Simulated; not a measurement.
# States layer by layer in 1T-BiSI under bismuthene

The density of states of 1T-BiSI under bismuthene, projected onto the atoms of each layer (PBE-D3(BJ), 12 × 12 k-points in the plane). Symbols along the top name the layers, the dashed line is the Fermi level. The brightest or darkest 1 % of values share one colour.

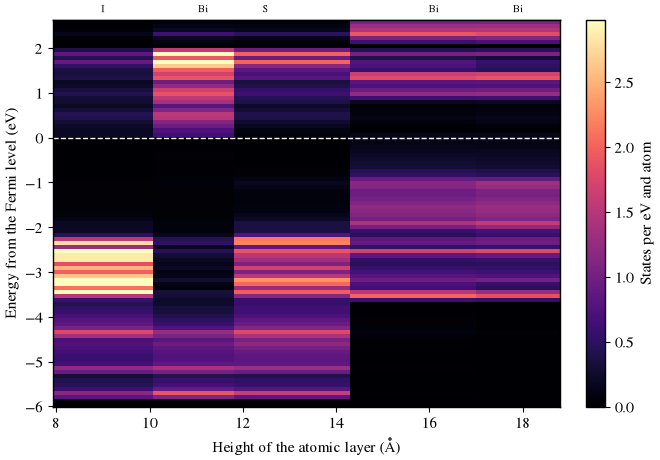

Within 1 eV of the Fermi level the Bi layer at 11.2 Å has the most states, 0.61 per eV and atom, and the I layer at 9.0 Å the fewest, 0.15. Only some of the empty bands were computed, so the map stops below the last of them and may lack states near its top. Spin–orbit coupling is left out. Both sheets share one cell in the plane, so at least one of them is strained.

Measured cost: 11 s on 4 threads of AMD EPYC 9R45 (Zen 5), shared host (SCF, bands and DOS, PBE-D3(BJ), Bi3SI, 5 atoms, k-mesh 12×12×1, cutoff 420 eV).
